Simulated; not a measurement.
## Electronic structure of CH2F2 (SMILES FCF) in real space

```tsv
atom	x (Å)	y (Å)	z (Å)
C	-0.2952	0.3492	0.0174
F	-0.6112	1.2855	0.9392
F	-0.5334	-0.8725	0.5437
H	-0.9361	0.4865	-0.8579
H	0.7701	0.4303	-0.2157
```

Geometry: PBE0-D4/def2-TZVP.

Level of theory: isolated molecule in a Gaussian basis; Kohn-Sham density functional theory, functional PBE0.

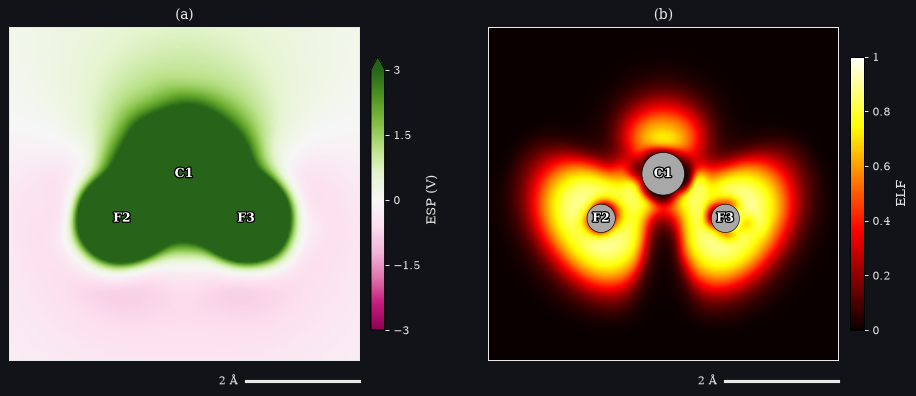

Figure 1. (a) electrostatic potential; (b) electron localisation function on the plane of atoms F2, C1 and F3. Grey discs cover the atomic cores in the ELF map.

Read the bonding off the picture.

The plane passes through C and F nuclei. C–F (1.35 Å): the ELF peaks at about 0.85 between the atoms; a polar covalent bond. The ELF also peaks beside F2 and F3, away from the bonds: lone-pair regions. In this plane, outside the dense part of the molecule, the potential is most negative (−0.8 V) near F2 and F3.

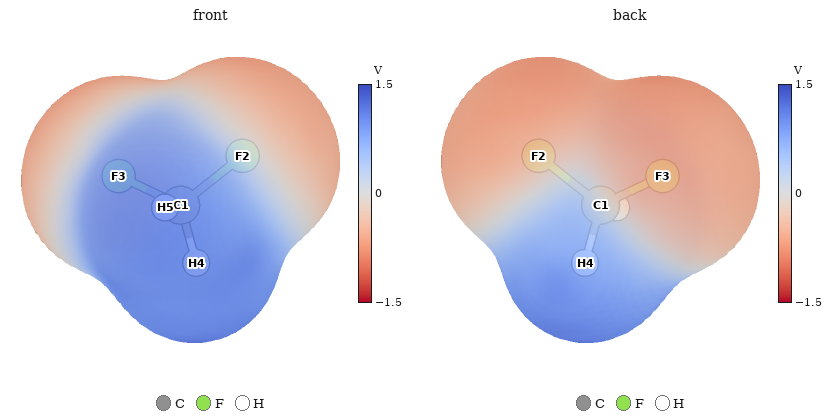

Figure 2. The electrostatic potential painted on the density surface at 0.001 e/bohr³, seen from the front and from behind; the colour scale runs from red (negative) to blue (positive).

Where is the surface potential most negative and most positive?

The most negative region (about −0.7 V) lies over F2 and F3, the most positive (about +1.1 V) over H4 and H5.

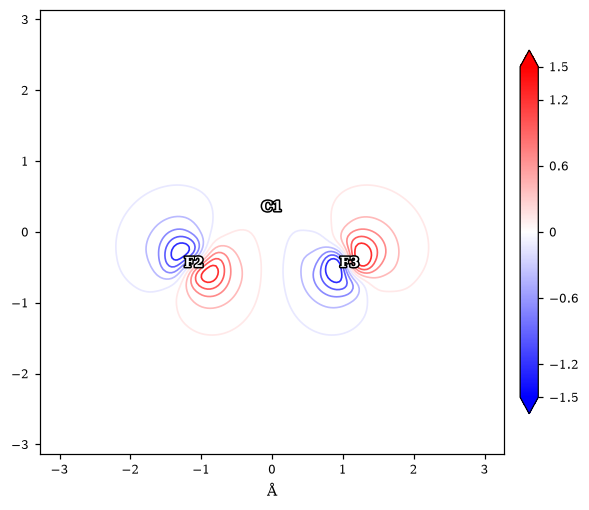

Figure 3. The HOMO−1 on the plane of atoms F2, C1 and F3 (values in Å⁻³ᐟ²; the overall sign is arbitrary).

Describe this orbital and give its energy.

By Hirshfeld shares it lies mainly on F2 (about 45 %) and F3 (about 45 %); largely a combination of lone pairs on F2 and F3. Its energy is −11.71 eV.

Cost: the run behind this (5 atoms in its input) needed 0.62 s of wall time on 2 threads of AMD EPYC 9R45 (Zen 5). Command: `dft run input.yaml --threads 2 --pin off --max-ram 4350MiB --events-out events.jsonl --progress --plain --runs-dir runs`. The host was shared with other jobs. The program was a development build.
